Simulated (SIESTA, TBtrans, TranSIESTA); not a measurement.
# Transport through Nb chain with one bond drawn out by 2.0 Å, part 4 of 4

How does Nb chain with one bond drawn out by 2.0 Å carry current as the voltage rises? The current runs along the third cell vector; the first and last atoms are layers of the leads.

SIESTA 5.4.2, TranSIESTA 5.4.2 and TBtrans 5.4.2; PBEsol, numerical atomic orbitals (SZP), PseudoDojo norm-conserving files converted to PSML; Green functions with half-infinite leads (the session's first sound run).

So far, transmission at the Fermi level: step 4 (T(E) at 0 V, case first run) 0.846; step 6 (bias 0.2 V) 0.844; step 8 (bias 0.4 V) 0.840; step 10 (bias 0.6 V) 0.838; step 11 (bias 0.8 V) 0.838.

## (12) Self-consistent junction under bias, bias 1 V

This step: PBEsol, numerical atomic orbitals (SZP), PseudoDojo norm-conserving files converted to PSML; open system by non-equilibrium Green functions (TranSIESTA 5.4.2).

The bias moves on to 1 V from the last converged density.

Contents of DEV.fdf:

```
SystemLabel DEV
NumberOfAtoms 12
NumberOfSpecies 1
%block ChemicalSpeciesLabel
  1 41 Nb
%endblock ChemicalSpeciesLabel
LatticeConstant 1.0 Ang
%block LatticeVectors
  9.000000 0.000000 0.000000
  0.000000 9.000000 0.000000
  0.000000 0.000000 30.200000
%endblock LatticeVectors
AtomicCoordinatesFormat Ang
%block AtomicCoordinatesAndAtomicSpecies
  4.500000 4.500000 1.175000 1
  4.500000 4.500000 3.525000 1
  4.500000 4.500000 5.875000 1
  4.500000 4.500000 8.225000 1
  4.500000 4.500000 10.575000 1
  4.500000 4.500000 12.925000 1
  4.500000 4.500000 17.275000 1
  4.500000 4.500000 19.625000 1
  4.500000 4.500000 21.975000 1
  4.500000 4.500000 24.325000 1
  4.500000 4.500000 26.675000 1
  4.500000 4.500000 29.025000 1
%endblock AtomicCoordinatesAndAtomicSpecies
XC.Functional GGA
XC.Authors PBEsol
PAO.BasisSize SZP
PAO.EnergyShift 0.01 Ry
PAO.SplitNorm 0.15
Mesh.Cutoff 300 Ry
ElectronicTemperature 300 K
Spin non-polarized
MaxSCFIterations 120
SCF.MustConverge true
SCF.DM.Tolerance 0.002
SCF.H.Tolerance 0.03 eV
TS.SCF.DM.Tolerance 0.0001
TS.SCF.H.Tolerance 3.675e-04 Ry
SCF.Mixer.Method Pulay
SCF.Mixer.Weight 0.1
SCF.Mixer.History 4
WriteMullikenPop 1
%block kgrid.MonkhorstPack
  1 0 0 0.0
  0 1 0 0.0
  0 0 5 0.0
%endblock kgrid.MonkhorstPack
%block TS.Elecs
  Left
  Right
%endblock TS.Elecs
%block TS.Elec.Left
  HS ELEC.TSHS
  DM-init bulk
  chemical-potential Left
  semi-inf-direction -A3
  electrode-position 1
  bulk true
  Eta 0.0001 eV
  Out-of-core true
  tbt.Out-of-core false
%endblock TS.Elec.Left
%block TS.Elec.Right
  HS ELEC.TSHS
  DM-init bulk
  chemical-potential Right
  semi-inf-direction +A3
  electrode-position end -1
  bulk true
  Eta 0.0001 eV
  Out-of-core true
  tbt.Out-of-core false
%endblock TS.Elec.Right
%block TS.ChemPots
  Left
  Right
%endblock TS.ChemPots
%block TS.ChemPot.Left
  mu V/2
  contour.eq
    begin
      C-Left
      T-Left
    end
%endblock TS.ChemPot.Left
%block TS.Contour.C-Left
  part circle
  from -80.0 eV + V/2 to -10 kT + V/2
  points 40
  method g-legendre
%endblock TS.Contour.C-Left
%block TS.Contour.T-Left
  part tail
  from prev to inf
  points 10
  method g-fermi
%endblock TS.Contour.T-Left
%block TS.ChemPot.Right
  mu -V/2
  contour.eq
    begin
      C-Right
      T-Right
    end
%endblock TS.ChemPot.Right
%block TS.Contour.C-Right
  part circle
  from -80.0 eV - V/2 to -10 kT - V/2
  points 40
  method g-legendre
%endblock TS.Contour.C-Right
%block TS.Contour.T-Right
  part tail
  from prev to inf
  points 10
  method g-fermi
%endblock TS.Contour.T-Right
TS.Elecs.Neglect.Principal true
TS.Contours.Eq.Pole 2.5 eV
%block TS.Contours.nEq
  neq
%endblock TS.Contours.nEq
%block TS.Contour.nEq.neq
  part line
  from -|V|/2 - 5 kT to |V|/2 + 5 kT
  delta 0.02 eV
  method mid-rule
%endblock TS.Contour.nEq.neq
SaveElectrostaticPotential true
DM.UseSaveDM true
SolutionMethod transiesta
TS.Voltage 1.0 eV
TS.SCF.dQ.Converge false
TS.Contours.nEq.Eta 0.005 eV
```

Command:

```console
OMP_NUM_THREADS=1 mpirun -n 4 siesta DEV.fdf > main.scf1.out
```

Output:

```text
[...]
initatomlists: Number of atoms, orbitals, and projectors:     12   156   216
siesta: k-grid: Number of k-points = 3
ts: Voltage                                         =    1.0000 Volts
Attempting to read DM, EDM from TSDE file... Succeeded...
InitMesh: MESH = 96 x 96 x 320 = 2949120
[...]
iscf     Eharris(eV)        E_KS(eV)     FreeEng(eV)     dDmax    Ef(eV) dHmax(eV)
[...]
ts-scf:   27   -25910.106559   -25910.109030   -25910.109030  0.000304 -3.674675  0.008188
ts-q:    51.109    51.131     0.919    51.131     0.856  0.148E-01
[...]
ts-q:    51.109    51.131     0.919    51.131     0.856  0.151E-01
ts-scf:   30   -25910.109689   -25910.110254   -25910.110254  0.000029 -3.674675  0.002954
[...]
SCF Convergence by DM+H criterion
max |DM_out - DM_in|         :     0.0000293108
max |H_out - H_in|      (eV) :     0.0029543875
     Q(TS) - Q(dev)          :     0.0150651798
SCF cycle converged after 30 iterations
Total charge                  [Q]  :    156.01507
Excess charge                [dQ]  :  1.50652E-02
siesta:         Total =  -20253.995027
siesta:         Fermi =      -3.674675
dhscf: Vacuum level (max, mean) =    0.430670   -0.102679 eV
Job completed
```

Run time: 31 s. Hardware: 4 MPI ranks of Arm Neoverse V1, shared host; peak memory 1.1 GiB.

The potential energy less that at 0 V, bias 1 V oscillates, so the rows of the table below give means over windows of 2 Å about each position, cut where the curve ends. Its maxima inside the range that stand out by 2 % of the span (Å: eV): 8.4: 0.519, 10.5: 0.522, 12.9: 0.572, 18.5: -0.353, 20.6: -0.469. Its minima: 5.6: 0.466, 9.5: 0.443, 11.7: 0.324, 17.2: -0.567, 19.7: -0.516, 21.9: -0.543.

Electrostatic, mean over the points within 1.5 Å of the atoms' projections. The potential energy less that at 0 V, bias 1 V by z; means over each step:

```csv
z (Å),"potential energy less that at 0 V, bias 1 V (eV)"
0,0.496
2,0.485
4,0.472
6,0.469
8,0.499
10,0.478
12,0.430
14,0.280
16,-0.276
18,-0.456
20,-0.485
22,-0.523
24,-0.489
26,-0.481
28,-0.489
30,-0.499
```

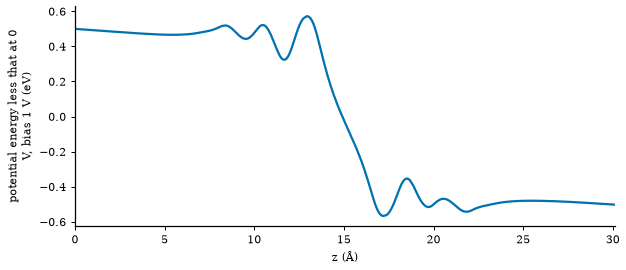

Potential energy less that at 0 V, bias 1 V, plotted against z.

The open region is not held to a fixed charge; it ends 0.015 electron over neutrality, which is small.

## (13) Transmission and current under bias, bias 1 V

This step: PBEsol, numerical atomic orbitals (SZP), PseudoDojo norm-conserving files converted to PSML; open system by non-equilibrium Green functions (TBtrans 5.4.2).

Contents of TBT.fdf:

```
TS.Voltage 1.0 eV
%block TBT.k
  1 0 0 0.0
  0 1 0 0.0
  0 0 1 0.0
%endblock TBT.k
%block TBT.Contour.line
  from -2.0125 eV to 2.0125 eV
  delta 0.025 eV
  method mid-rule
%endblock TBT.Contour.line
TBT.T.Bulk true
TBT.DOS.Gf true
TBT.T.Eig 3
TBT.Elecs.Eta 0.0001 eV
TBT.DOS.A true
TBT.Current.Orb true
%include DEV.fdf
```

Command:

```console
OMP_NUM_THREADS=1 mpirun -n 4 tbtrans TBT.fdf > main.tbt1.out
```

Output:

```text
[set-up: chosen lines alone; mixer, timer, moment and ruler lines and repeats of a warning are left out throughout]
                           *  WELCOME TO TBtrans  *
reinit: Reading from file TBT.fdf
reinit: System Label: DEV
tbt: Number of transport k-points = 1
tbt: Electronic temperature (reference)             =  300.0000 K
tbt: Voltage                                        =    1.0000 Volts
tbt:           >> Electrodes <<
tbt: >> Left
tbt:   Chemical shift                               =    0.500000 eV
tbt:   Electronic temperature                       =  300.000000 K
[...]
tbt:   Chemical shift                               =   -0.500000 eV
tbt:   Electronic temperature                       =  300.000000 K
tbt:   Electrode self-energy imaginary Eta          =  0.1000E-03 eV
ts:              >> TBtrans contour <<
 Left principal cell is perfect!
 Right principal cell is perfect!
Region (4): [A]-device
  [ 5 -- 8 ]
  [ 1 -- 4 ]
  [ 5 -- 7 ]
  [ 9 -- 12 ]
  [ 6 -- 8 ]
Region (3): [TRI] device region
tbt: [memory] sum of electrode and sparse: 528.750 kB
tbt: Estimated file size of DEV.TBT.nc: 1.338 MB
[...]
Currents (ensure entire Fermi function window):
Left -> Right, V [V] / I [A]:  1.00000     V / 0.323101E-04 A
Left -> Right, V [V] / P [W]:  1.00000     V / -.156421E-04 W
```

The job ended after 1.4 s (4 MPI ranks; peak memory 0.2 GiB).

One spin; bias 1 V. Table of transmission by energy, zero at the mean Fermi level:

| energy (eV) | transmission |
| --- | --- |
| -2.0000 | 0.0948 |
| -1.7500 | 0.165 |
| -1.5000 | 0.258 |
| -1.2500 | 0.378 |
| -1.0000 | 0.535 |
| -0.7500 | 0.687 |
| -0.5000 | 0.745 |
| -0.2500 | 0.798 |
| 0.0000 | 0.839 |
| 0.2500 | 0.873 |
| 0.5000 | 0.903 |
| 0.7500 | 0.928 |
| 1.0000 | 0.952 |
| 1.2500 | 0.969 |
| 1.5000 | 0.949 |
| 1.7500 | 0.961 |
| 2.0000 | 0.970 |

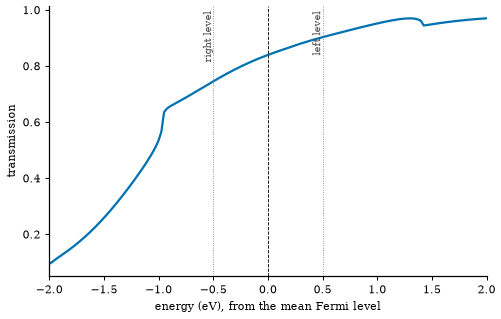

Transmission against energy.

The current is 64.6 μA for both spins, so I/V is 0.834 G0. TBtrans prints one spin, half of that. By hand: Landauer's sum over the window from -0.5 to 0.5 eV: T at five even points is 0.745, 0.798, 0.839, 0.873, 0.903, Simpson's rule gives a mean of 0.834, and I ≈ 77.48 µS × 0.834 × 1 V = 64.6 μA, with sharp Fermi edges.

## (14) The series together

The runs compared:

| bias (V) | current (A, both spins) |
| --- | --- |
| 0.2 | 1.31e-5 |
| 0.4 | 2.60e-5 |
| 0.6 | 3.89e-5 |
| 0.8 | 5.18e-5 |
| 1 | 6.46e-5 |

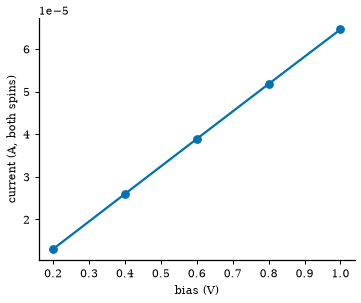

The series as plots.

The runs together. The transmission by energy, zero at the mean Fermi level:

| energy (eV) | 0.2 | 0.4 | 0.6 | 0.8 | 1 |
| --- | --- | --- | --- | --- | --- |
| -2.000 | 0.0967 | 0.0965 | 0.0961 | 0.0955 | 0.0948 |
| -1.500 | 0.260 | 0.259 | 0.258 | 0.258 | 0.258 |
| -1.000 | 0.587 | 0.589 | 0.593 | 0.602 | 0.535 |
| -0.500 | 0.766 | 0.763 | 0.758 | 0.752 | 0.745 |
| 0.000 | 0.844 | 0.840 | 0.838 | 0.838 | 0.839 |
| 0.500 | 0.891 | 0.893 | 0.895 | 0.898 | 0.903 |
| 1.000 | 0.946 | 0.947 | 0.948 | 0.950 | 0.952 |
| 1.400 | 0.985 | 0.984 | 0.982 | 0.977 | 0.960 |
| 1.500 | 0.992 | 0.990 | 0.984 | 0.967 | 0.949 |
| 1.575 | 0.996 | 0.992 | 0.979 | 0.953 | 0.953 |
| 1.650 | 0.998 | 0.988 | 0.957 | 0.957 | 0.957 |
| 2.000 | 0.973 | 0.972 | 0.972 | 0.971 | 0.970 |

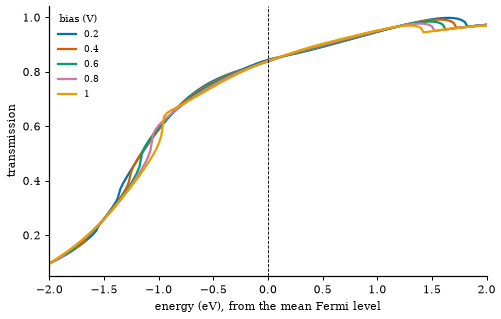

Transmission, plotted against energy.

## (15) The I-V curve

This step: PBEsol, numerical atomic orbitals (SZP), PseudoDojo norm-conserving files converted to PSML; open system by non-equilibrium Green functions (SIESTA post-processed).

The currents of all voltages are gathered, beside the estimate that a fixed zero-bias T(E) would give.

Current through one cell, both spins against bias:

```csv
bias (V),self-consistent (μA),from the zero-bias transmission (μA)
0.000,0,0
0.200,13.1,13.1
0.400,26.0,26.1
0.600,38.9,39.1
0.800,51.8,52.0
1.000,64.6,64.9
```

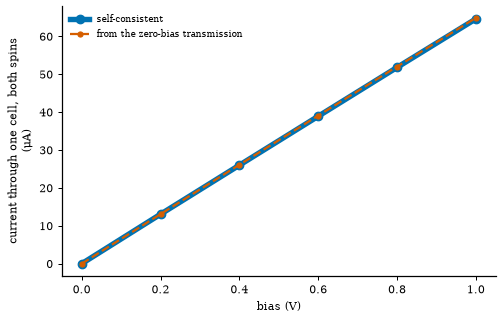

Current through one cell, both spins, plotted against bias.

## (16) The junction at zero bias: circle = 16

This step: PBEsol, numerical atomic orbitals (SZP), PseudoDojo norm-conserving files converted to PSML; open system by non-equilibrium Green functions (TranSIESTA 5.4.2).

Changed here: circle 16. The number of points on the complex contour sets how well the equilibrium density is summed.

DEV.fdf, as its differences from that of step 12:

```diff
@@ -35,3 +35,3 @@
 Spin non-polarized
-MaxSCFIterations 120
+MaxSCFIterations 200
 SCF.MustConverge true
@@ -40,6 +40,6 @@
 TS.SCF.DM.Tolerance 0.0001
-TS.SCF.H.Tolerance 3.675e-04 Ry
+TS.SCF.H.Tolerance 2.205e-04 Ry
 SCF.Mixer.Method Pulay
 SCF.Mixer.Weight 0.1
-SCF.Mixer.History 4
+SCF.Mixer.History 10
 WriteMullikenPop 1
@@ -91,3 +91,3 @@
   from -80.0 eV + V/2 to -10 kT + V/2
-  points 40
+  points 16
   method g-legendre
@@ -111,3 +111,3 @@
   from -80.0 eV - V/2 to -10 kT - V/2
-  points 40
+  points 16
   method g-legendre
@@ -134,3 +134,3 @@
 SolutionMethod transiesta
-TS.Voltage 1.0 eV
+TS.Voltage 0 eV
 TS.SCF.dQ.Converge false
```

Command:

```console
OMP_NUM_THREADS=1 mpirun -n 4 siesta DEV.fdf > main.v0.scf0.out
```

Output:

```text
[...]
initatomlists: Number of atoms, orbitals, and projectors:     12   156   216
siesta: k-grid: Number of k-points = 3
ts: Voltage                                         =    0.0000 Volts
Attempting to read DM, EDM from TSDE file... Failed...
Attempting to read DM from file... Failed...
InitMesh: MESH = 96 x 96 x 320 = 2949120
[...]
iscf     Eharris(eV)        E_KS(eV)     FreeEng(eV)     dDmax    Ef(eV) dHmax(eV)
[...]
ts-scf:   13   -25910.139334   -25910.213755   -25910.213755  0.000791 -3.674675  0.001251
[...]
ts-q:    51.104    51.131     0.893    51.131     0.893  0.206E-01
ts-scf:   16   -25910.220689   -25910.219009   -25910.219009  0.000017 -3.674675  0.000603
[...]
SCF Convergence by DM+H criterion
max |DM_out - DM_in|         :     0.0000172997
max |H_out - H_in|      (eV) :     0.0006033179
     Q(TS) - Q(dev)          :     0.0205856932
SCF cycle converged after 16 iterations
Total charge                  [Q]  :    156.02059
Excess charge                [dQ]  :  2.05857E-02
siesta:         Total =  -20254.103782
siesta:         Fermi =      -3.674675
dhscf: Vacuum level (max, mean) =   -0.035699   -0.090676 eV
Job completed
```

Wall time 34 s (4 MPI ranks); peak memory 1.1 GiB.

This step gave:

| Quantity | Value |
| --- | --- |
| excess charge of the open region | 0.0206 e |

The open region is not held to a fixed charge; it ends 0.021 electron over neutrality, which is small. The largest force on an atom between the electrode layers and over 3 Å from them is 2.2 eV/Å, so this geometry lies well off its minimum at this level.

## (17) Transmission at zero bias: circle = 16

This step: PBEsol, numerical atomic orbitals (SZP), PseudoDojo norm-conserving files converted to PSML; open system by non-equilibrium Green functions (TBtrans 5.4.2).

TBT.fdf, as its differences from that of step 13:

```diff
@@ -1,2 +1,2 @@
-TS.Voltage 1.0 eV
+TS.Voltage 0 eV
 %block TBT.k
```

Command:

```console
OMP_NUM_THREADS=1 mpirun -n 4 tbtrans TBT.fdf > main.v0.tbt0.out
```

Output:

```text
[set-up: chosen lines alone; mixer, timer, moment and ruler lines and repeats of a warning are left out throughout]
                           *  WELCOME TO TBtrans  *
reinit: Reading from file TBT.fdf
reinit: System Label: DEV
tbt: Number of transport k-points = 1
tbt: Electronic temperature (reference)             =  300.0000 K
tbt: No applied bias
tbt:           >> Electrodes <<
tbt: >> Left
tbt:   Chemical shift                               =    0.000000 eV
tbt:   Electronic temperature                       =  300.000000 K
[...]
tbt:   Chemical shift                               =    0.000000 eV
tbt:   Electronic temperature                       =  300.000000 K
tbt:   Electrode self-energy imaginary Eta          =  0.1000E-03 eV
ts:              >> TBtrans contour <<
 Left principal cell is perfect!
 Right principal cell is perfect!
Region (4): [A]-device
  [ 5 -- 8 ]
  [ 1 -- 4 ]
  [ 5 -- 7 ]
  [ 9 -- 12 ]
  [ 6 -- 8 ]
Region (3): [TRI] device region
tbt: [memory] sum of electrode and sparse: 528.750 kB
tbt: Estimated file size of DEV.TBT.nc: 1.338 MB
[...]
Currents (ensure entire Fermi function window):
Left -> Right, V [V] / I [A]:  0.00000     V /  0.00000     A
Left -> Right, V [V] / P [W]:  0.00000     V /  0.00000     W
```

The job ended after 1.4 s (4 MPI ranks; peak memory 0.21 GiB).

Numbers from this step:

```
transmission at the Fermi level : 0.8455
thermopower                     : -0.9280 μV/K
```

One spin. Transmission against energy, zero at the Fermi level:

| energy (eV) | transmission |
| --- | --- |
| -2.0000 | 0.0968 |
| -1.7500 | 0.153 |
| -1.5000 | 0.247 |
| -1.2500 | 0.440 |
| -1.0000 | 0.587 |
| -0.7500 | 0.699 |
| -0.5000 | 0.767 |
| -0.2500 | 0.808 |
| 0.0000 | 0.846 |
| 0.2500 | 0.866 |
| 0.5000 | 0.891 |
| 0.7500 | 0.918 |
| 1.0000 | 0.946 |
| 1.2500 | 0.972 |
| 1.5000 | 0.993 |
| 1.7000 | 1.00 |
| 1.7500 | 0.999 |
| 2.0000 | 0.973 |

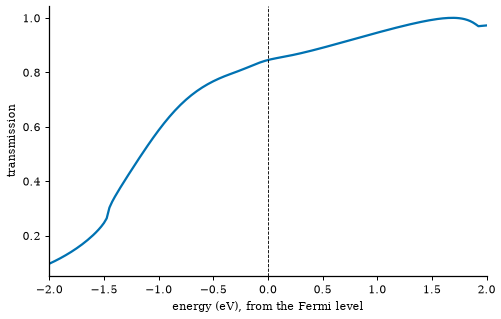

Transmission, plotted against energy.

The conductance is 0.845 G0, within 0.5 % of that of the case first run. The largest eigenchannels at the Fermi level pass 0.80, 0.014 and 0.014. By hand: Mott's formula S = −(π²k²T/3e) d ln T/dE has the factor 7.33 µV/K × eV at 300 K; T(−0.05 eV) = 0.8397 and T(+0.05 eV) = 0.8501 give a slope of 0.123 per eV and S ≈ -0.905 µV/K, against -0.928 from the full integral.

## (18) Current against voltage

This step: PBEsol, numerical atomic orbitals (SZP), PseudoDojo norm-conserving files converted to PSML; open system by non-equilibrium Green functions (SIESTA post-processed).

The run finished with changed settings (circle = 16); it serves as a test.

## (19) Outcome

```yaml
conductance_first_run: 0.845 G₀
conductance_circle_16_no_harm_here: 0.845 G₀
current_at_1_v_first_run: 64.6 μA
```

What this shows: The junction conducts 0.845 G0 at zero bias and carries 64.6 μA at 1 V. In the case first run the junction passes 14 % of what the lead's channels allow. At 1 V the self-consistent current is 1.00 times what the zero-bias transmission gives. The geometry stands as built, unrelaxed; at zero bias the first case bears forces up to 2.2 eV/Å on atoms away from the electrode layers. No spin polarisation was allowed, although thin structures of Nb can carry moments. The leads are evenly spaced chains of single atoms, an idealisation: real ones can dimerise or buckle, and some carry moments. Of the session's 22 records, 6 are not shown: repeated electrode runs and relaxations, cycles of the same form as earlier ones, some side tests of settings, or summaries that rest on unsound runs.

[Logs are printed without paths, hosts, clocks, repeated set-up lines and the standing remarks that a program may print on its own settings, such as how far it seeks lower states.]

[Hosts, paths, dates, database ids (printed as entryN), source tags and the programs' standing remarks are cut or masked in the printed files.]

[The hand estimate by Mott's formula is printed only where it lies within 25 % of the full integral.]
